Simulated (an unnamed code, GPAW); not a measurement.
# Work function of a 11-layer slab of Sr(110) at several levels, part 2 of 4

How far do functional and basis move the work function of a 11-layer slab of Sr(110)?

GPAW 26.7.0 and the unnamed code; unnamed-code plane waves; slab in vacuum with a dipole correction, relaxation; PAW set soft_1 (the session's first sound run).

So far: The starting structure; Relaxing the atoms.

### 2. Relaxing the atoms (continued)

The electrostatic potential energy of an electron (with the applied field's), less the Fermi level, planar mean oscillates, so the rows of the table below give means over windows of 2.2 Å about each position, cut where the curve ends. Its maxima inside the range that stand out by 2 % of the span (Å: eV): 9.1: -0.990, 11.3: -0.862, 13.3: -0.883, 15.5: -0.871, 17.7: -0.976, 19.8: -0.927, 22.0: -0.974, 24.0: -0.843, 26.2: -1.06, 28.3: -1.20. Its minima: 8.1: -8.74, 10.1: -8.44, 12.3: -8.57, 14.5: -8.49, 16.6: -8.51, 18.7: -8.56, 20.8: -8.51, 23.0: -8.56, 25.2: -8.49, 27.2: -8.51, 29.3: -8.83.

Electrostatic potential energy of an electron (with the applied field's), less the Fermi level, planar mean against z; means over each step:

```
z (Å)  electrostatic potential energy of an electron (with the applied field's), less the Fermi level, planar mean (eV)
 1.10                                                                                                              2.59
 3.30                                                                                                              2.58
 5.50                                                                                                              2.24
 7.70                                                                                                             -3.69
 9.90                                                                                                             -4.03
12.10                                                                                                             -4.03
14.30                                                                                                             -4.03
16.50                                                                                                             -4.04
18.70                                                                                                             -4.06
20.90                                                                                                             -4.06
23.10                                                                                                             -4.03
25.30                                                                                                             -4.09
27.50                                                                                                             -4.16
29.70                                                                                                             -3.56
31.90                                                                                                              2.30
34.10                                                                                                              2.59
36.30                                                                                                              2.59
```

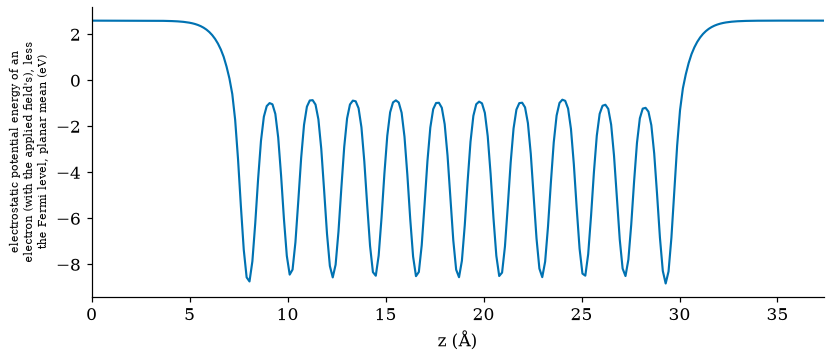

Electrostatic potential energy of an electron (with the applied field's), less the Fermi level, planar mean against z.

The valence density, planar mean oscillates, so the rows of the table below give means over windows of 2.12 Å about each position, cut where the curve ends. Its maxima inside the range that stand out by 2 % of the span (Å: e/Å³): 8.1: 0.258, 10.1: 0.266, 12.3: 0.265, 14.5: 0.265, 16.6: 0.265, 18.7: 0.266, 20.8: 0.265, 23.0: 0.265, 25.2: 0.265, 27.2: 0.268, 29.3: 0.259. Its minima: 9.1: 0.0767, 11.3: 0.0771, 13.3: 0.0770, 15.5: 0.0762, 17.7: 0.0810, 19.8: 0.0785, 22.0: 0.0803, 24.0: 0.0763, 26.2: 0.0844, 28.3: 0.0836.

The valence density, planar mean by z; means over each step:

```
z (Å)  valence density, planar mean (e/Å³)
 1.06                               2.3e-6
 3.18                               1.1e-4
 5.30                              0.00350
 7.42                                0.142
 9.54                                0.178
11.66                                0.177
13.78                                0.177
15.90                                0.178
18.02                                0.180
20.14                                0.179
22.26                                0.180
24.38                                0.177
26.50                                0.185
28.62                                0.181
30.74                               0.0469
32.86                               9.3e-4
34.98                               2.3e-5
```

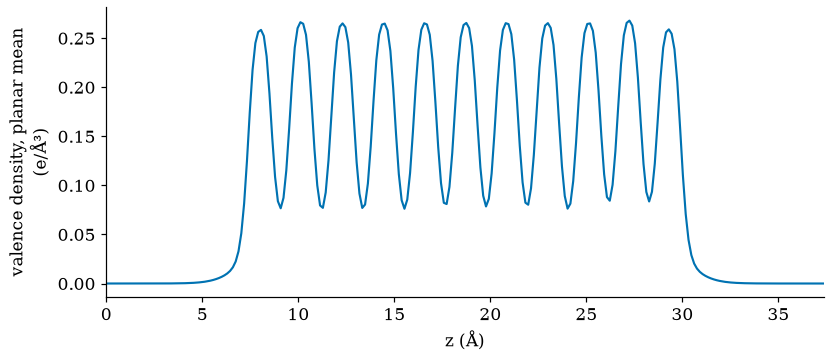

Valence density, planar mean, plotted against z.

The relaxation lowered the energy of the cell by 0.00606 eV.

### 3. Plane waves, PBE

The work function is the vacuum plateau of the electrostatic potential less the Fermi level; a dipole layer lets the two faces have plateaus of their own.

This step: GPAW, PAW setups; slab in vacuum (GPAW 26.7.0).

Contents of run.py:

```python
import json
import numpy as np
from ase import Atoms
from gpaw import GPAW, PW

slab = Atoms(
    ['Sr', 'Sr', 'Sr', 'Sr', 'Sr', 'Sr', 'Sr', 'Sr', 'Sr', 'Sr', 'Sr'],
    positions=[
        [0.00000, 0.00000, 8.00000],
        [3.04000, 2.14960, 10.14960],
        [0.00000, 0.00000, 12.29921],
        [3.04000, 2.14960, 14.44881],
        [0.00000, 0.00000, 16.59842],
        [3.04000, 2.14960, 18.72066],
        [0.00000, 0.00000, 20.85084],
        [3.04000, 2.14960, 22.97521],
        [0.00000, 0.00000, 25.13010],
        [3.04000, 2.14960, 27.21501],
        [0.00000, 0.00000, 29.30351]],
    cell=[[6.08, 0.0, 0.0], [0.0, 4.29921, 0.0], [0.0, 0.0, 37.49605]],
    pbc=[True, True, False])

slab.calc = GPAW(mode=PW(400), xc='PBE', kpts={'size': (5, 7, 1), 'gamma': True},
                 occupations={'name': 'fermi-dirac', 'width': 0.1}, nbands='160%',
                 convergence={'density': 1e-05}, maxiter=200,
                 poissonsolver={'dipolelayer': 'xy'},
                 symmetry={'tolerance': 1e-3}, txt='slab.txt')
result = {}
energy = slab.get_potential_energy()
fermi = slab.calc.get_fermi_level()
v = slab.calc.get_electrostatic_potential().mean((0, 1)) - fermi
n = slab.calc.get_pseudo_density().mean((0, 1))
L = slab.cell[2, 2]
z = np.arange(len(v)) * L / len(v)
low, high = slab.positions[:, 2].min(), slab.positions[:, 2].max()
below, above = np.interp([low - 5.8, high + 5.8], z, v)
slopes = [np.interp(x, z, np.gradient(v, z)) for x in (low - 5.8, high + 5.8)]
eps = np.array([[slab.calc.get_eigenvalues(k, s) for k in range(len(slab.calc.get_ibz_k_points()))]
                for s in range(slab.calc.get_number_of_spins())]) - fermi
top, bottom = eps[eps < 0].max(), eps[eps > 0].min()
dipole = slab.get_dipole_moment()[2]
print(f'energy {energy:.4f} eV, Fermi level {fermi:.4f} eV, dipole {dipole:.5f} e A')
print(f'potential 5.8 A off the faces, from the Fermi level: lower {below:.4f} eV, upper {above:.4f} eV')
print(f'slope of the potential there: lower {slopes[0]:.5f}, upper {slopes[1]:.5f} eV/A')
print(f'nearest levels on the mesh: {top:.4f} and {bottom:.4f} eV')
print('magnetic moment', round(slab.get_magnetic_moment(), 3))
result.update(energy=energy, fermi=fermi, dipole=dipole, below=below, above=above, slopes=slopes, edges=[top, bottom],
              z=z.tolist(), v=v.tolist(), n=n.tolist(), positions=slab.positions.tolist(),
              forces=slab.get_forces(apply_constraint=False).tolist(), moments=slab.get_magnetic_moments().tolist())
json.dump(result, open('result.json', 'w'))
```

The run is started by

```
> OMP_NUM_THREADS=1 OPENBLAS_NUM_THREADS=1 python run.py
```

Numbers of over 12 decimals in the logs are rounded to 6 here.

The log of the run:

```text
energy -17.0263 eV, Fermi level 1.2611 eV, dipole -0.00027 e A
potential 5.8 A off the faces, from the Fermi level: lower 2.5951 eV, upper 2.5970 eV
slope of the potential there: lower -0.00104, upper 0.00103 eV/A
nearest levels on the mesh: -0.0080 and 0.0100 eV
magnetic moment 0.0
```

This step gave:

```
dipole along the normal                    : -2.66e-4 e·Å
levels nearest the Fermi level on the mesh : -0.008026, 0.01003 eV from the Fermi level
upper work function                        : 2.597 eV
lower work function                        : 2.595 eV
```

The electrostatic potential energy of an electron (without an applied field's), less the Fermi level, planar mean oscillates, so the rows of the table below give means over windows of 2.14 Å about each position, cut where the curve ends. Its maxima inside the range that stand out by 2 % of the span (Å: eV): 9.1: -0.953, 11.2: -0.820, 13.4: -0.842, 15.5: -0.836, 17.7: -0.930, 19.7: -0.929, 22.0: -0.945, 24.1: -0.822, 26.1: -1.04, 28.3: -1.18. Its minima: 8.0: -7.07, 10.2: -6.76, 12.2: -6.70, 14.5: -6.84, 16.6: -6.85, 18.7: -6.85, 20.9: -6.83, 22.9: -6.80, 25.2: -6.83, 27.2: -6.81, 29.2: -7.07.

Electrostatic potential energy of an electron (without an applied field's), less the Fermi level, planar mean against z; means over each step:

```
z (Å)  electrostatic potential energy of an electron (without an applied field's), less the Fermi level, planar mean (eV)
 1.07                                                                                                                2.60
 3.21                                                                                                                2.59
 5.35                                                                                                                2.33
 7.49                                                                                                               -2.72
 9.63                                                                                                               -3.47
11.77                                                                                                               -3.41
13.91                                                                                                               -3.42
16.05                                                                                                               -3.43
18.19                                                                                                               -3.49
20.33                                                                                                               -3.47
22.47                                                                                                               -3.47
24.61                                                                                                               -3.43
26.75                                                                                                               -3.53
28.89                                                                                                               -3.68
31.03                                                                                                                1.40
33.17                                                                                                                2.56
35.31                                                                                                                2.60
```

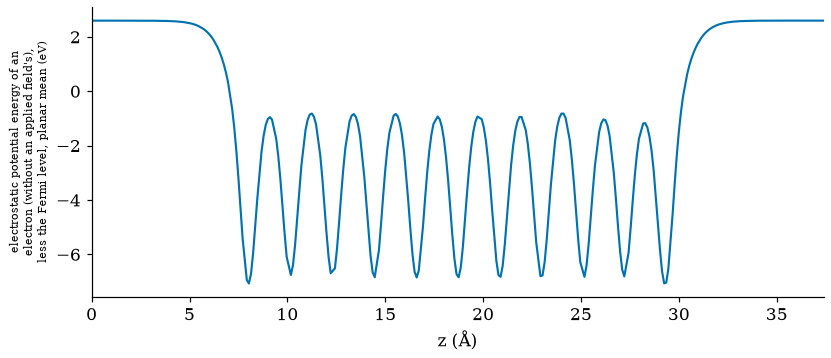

Electrostatic potential energy of an electron (without an applied field's), less the Fermi level, planar mean against z.

The pseudo valence density, planar mean oscillates, so the rows of the table below give means over windows of 2.14 Å about each position, cut where the curve ends. Its maxima inside the range that stand out by 2 % of the span (Å: e/Å³): 7.9: 0.298, 10.1: 0.306, 12.2: 0.303, 14.4: 0.303, 16.5: 0.302, 18.6: 0.305, 20.8: 0.307, 22.9: 0.308, 25.1: 0.307, 27.2: 0.313, 29.4: 0.301. Its minima: 9.0: 0.0768, 11.1: 0.0771, 13.3: 0.0777, 15.4: 0.0782, 17.6: 0.0807, 19.7: 0.0790, 21.9: 0.0787, 24.0: 0.0757, 26.1: 0.0819, 28.3: 0.0819.

Table of pseudo valence density, planar mean by z; means over each step:

```
z (Å)  pseudo valence density, planar mean (e/Å³)
 1.07                                      2.4e-6
 3.21                                      1.2e-4
 5.35                                     0.00380
 7.49                                       0.149
 9.63                                       0.179
11.77                                       0.178
13.91                                       0.178
16.05                                       0.178
18.19                                       0.180
20.33                                       0.180
22.47                                       0.180
24.61                                       0.178
26.75                                       0.183
28.89                                       0.177
31.03                                      0.0229
33.17                                      5.7e-4
35.31                                      1.3e-5
```

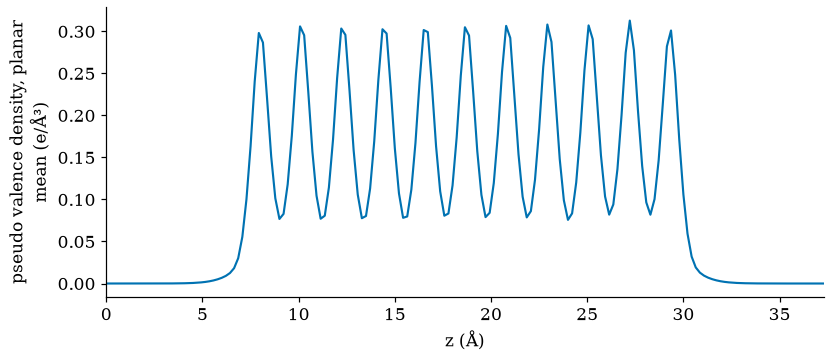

Pseudo valence density, planar mean against z.

Force by atom:

```
atom  x (eV/Å)  y (eV/Å)  z (eV/Å)    size
 Sr1    0.0000    0.0000    0.0630  0.0630
 Sr2    0.0000    0.0000    0.0170  0.0170
 Sr3    0.0000    0.0000   -0.0614  0.0614
 Sr4    0.0000    0.0000   -0.0052  0.0052
 Sr5    0.0000    0.0000   -0.0265  0.0265
 Sr6    0.0000    0.0000   -0.0015  0.0015
 Sr7    0.0000    0.0000    0.0027  0.0027
 Sr8    0.0000    0.0000    0.0009  0.0009
 Sr9    0.0000    0.0000   -0.0071  0.0071
Sr10    0.0000    0.0000    0.0020  0.0020
Sr11    0.0000    0.0000    0.0144  0.0144
```

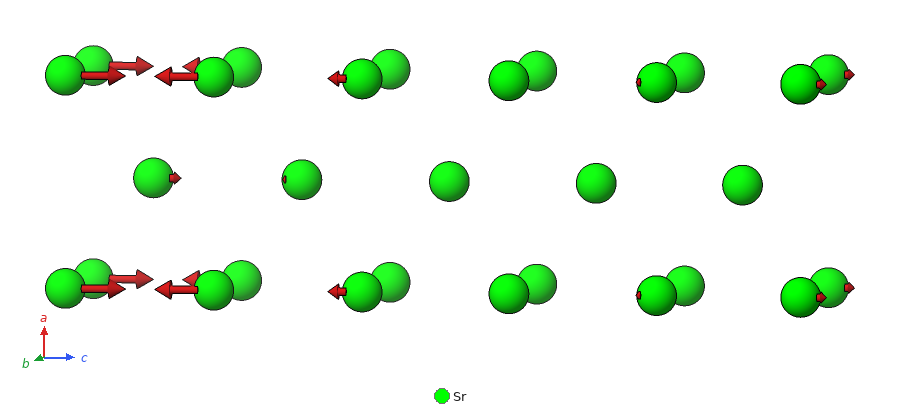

Force as arrows, the longest 0.0630 eV/Å. Some periodic images of atoms are drawn too.

The potential is flat to 0.001 eV/Å where it is read, so the vacuum is wide enough. The geometry is the other program's minimum; here the largest force on a free atom is 0.014 eV/Å.

### 4. OptPBE vdW: xc = "optPBE-vdW"

The same geometry under optPBE-vdW, to see how far the functional moves the levels against the vacuum (the van der Waals functionals take revPBE setups).

run.py, as its differences from that of step 3:

```diff
@@ -22,3 +22,3 @@
 
-slab.calc = GPAW(mode=PW(400), xc='PBE', kpts={'size': (5, 7, 1), 'gamma': True},
+slab.calc = GPAW(mode=PW(400), xc='optPBE-vdW', kpts={'size': (5, 7, 1), 'gamma': True},
                  occupations={'name': 'fermi-dirac', 'width': 0.1}, nbands='160%',
```

The log of the run:

```text
energy -156.7973 eV, Fermi level 1.1976 eV, dipole -0.00046 e A
potential 5.8 A off the faces, from the Fermi level: lower 2.7460 eV, upper 2.7493 eV
slope of the potential there: lower -0.00235, upper 0.00232 eV/A
nearest levels on the mesh: -0.0638 and 0.0011 eV
magnetic moment 0.0
```

Numbers from this step:

```
dipole along the normal                    : -4.65e-4 e·Å
levels nearest the Fermi level on the mesh : -0.06377, 0.001070 eV from the Fermi level
upper work function                        : 2.749 eV
lower work function                        : 2.746 eV
```

The electrostatic potential energy of an electron (without an applied field's), less the Fermi level, planar mean oscillates, so the rows of the table below give means over windows of 2.14 Å about each position, cut where the curve ends. Its maxima inside the range that stand out by 2 % of the span (Å: eV): 9.1: -0.939, 11.2: -0.801, 13.4: -0.814, 15.5: -0.810, 17.7: -0.903, 19.7: -0.902, 22.0: -0.918, 24.1: -0.794, 26.1: -1.02, 28.3: -1.16. Its minima: 8.0: -7.06, 10.2: -6.74, 12.2: -6.66, 14.5: -6.81, 16.6: -6.82, 18.7: -6.81, 20.9: -6.80, 22.9: -6.77, 25.2: -6.80, 27.2: -6.80, 29.2: -7.05.

The electrostatic potential energy of an electron (without an applied field's), less the Fermi level, planar mean by z; means over each step:

```
z (Å)  electrostatic potential energy of an electron (without an applied field's), less the Fermi level, planar mean (eV)
 1.07                                                                                                                2.75
 3.21                                                                                                                2.74
 5.35                                                                                                                2.43
 7.49                                                                                                               -2.69
 9.63                                                                                                               -3.45
11.77                                                                                                               -3.39
13.91                                                                                                               -3.39
16.05                                                                                                               -3.40
18.19                                                                                                               -3.46
20.33                                                                                                               -3.44
22.47                                                                                                               -3.44
24.61                                                                                                               -3.40
26.75                                                                                                               -3.51
28.89                                                                                                               -3.66
31.03                                                                                                                1.47
33.17                                                                                                                2.70
35.31                                                                                                                2.75
```

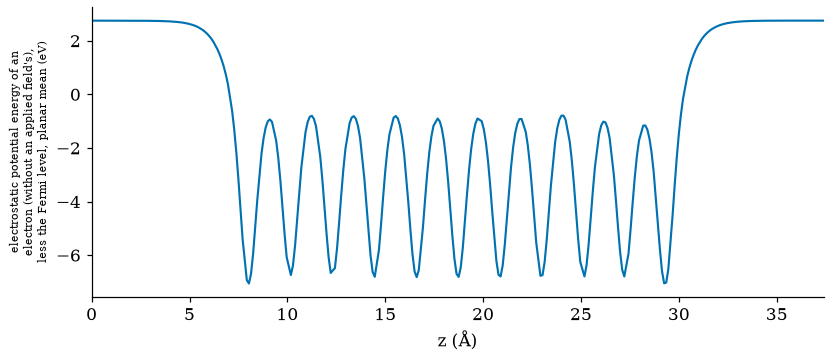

Electrostatic potential energy of an electron (without an applied field's), less the Fermi level, planar mean against z.

The pseudo valence density, planar mean oscillates, so the rows of the table below give means over windows of 2.14 Å about each position, cut where the curve ends. Its maxima inside the range that stand out by 2 % of the span (Å: e/Å³): 7.9: 0.298, 10.1: 0.306, 12.2: 0.303, 14.4: 0.303, 16.5: 0.302, 18.6: 0.305, 20.8: 0.307, 22.9: 0.308, 25.1: 0.307, 27.2: 0.313, 29.4: 0.301. Its minima: 9.0: 0.0768, 11.1: 0.0770, 13.3: 0.0776, 15.4: 0.0781, 17.6: 0.0806, 19.7: 0.0789, 21.9: 0.0785, 24.0: 0.0756, 26.1: 0.0818, 28.3: 0.0818.

Pseudo valence density, planar mean against z; means over each step:

```
z (Å)  pseudo valence density, planar mean (e/Å³)
 1.07                                      5.5e-6
 3.21                                      1.6e-4
 5.35                                     0.00388
 7.49                                       0.149
 9.63                                       0.179
11.77                                       0.178
13.91                                       0.178
16.05                                       0.178
18.19                                       0.180
20.33                                       0.180
22.47                                       0.180
24.61                                       0.178
26.75                                       0.183
28.89                                       0.177
31.03                                      0.0229
33.17                                      6.5e-4
35.31                                      2.4e-5
```

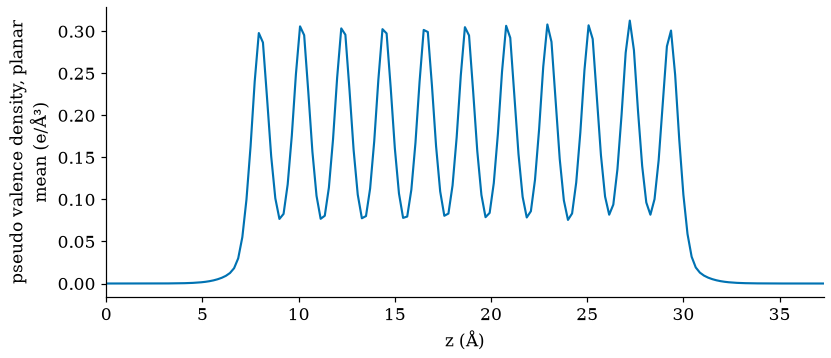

Pseudo valence density, planar mean against z.

Force by atom:

```
atom  x (eV/Å)  y (eV/Å)  z (eV/Å)    size
 Sr1    0.0000    0.0000    0.0634  0.0634
 Sr2    0.0000    0.0000    0.0376  0.0376
 Sr3    0.0000    0.0000   -0.0532  0.0532
 Sr4    0.0000    0.0000   -0.0059  0.0059
 Sr5    0.0000    0.0000   -0.0261  0.0261
 Sr6    0.0000    0.0000   -0.0010  0.0010
 Sr7    0.0000    0.0000    0.0034  0.0034
 Sr8    0.0000    0.0000    0.0024  0.0024
 Sr9    0.0000    0.0000   -0.0139  0.0139
Sr10    0.0000    0.0000   -0.0184  0.0184
Sr11    0.0000    0.0000    0.0127  0.0127
```

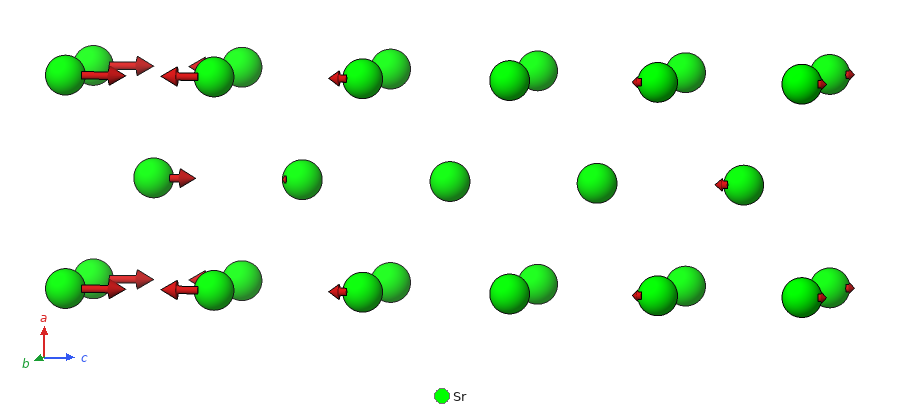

Force as arrows, the longest 0.0634 eV/Å. Some periodic images of atoms are drawn too.

The upper face's work function is 2.749 eV, against 2.597 eV in the first plane-wave PBE run at this geometry.

(Part 2 of 4 ends here.)

[Logs are printed without paths, hosts, clocks, repeated set-up lines and the standing remarks that a program may print on its own settings, such as how far it seeks lower states.]

[Hosts, paths, dates, database ids (printed as entryN), source tags and the programs' standing remarks are cut or masked in the printed files.]
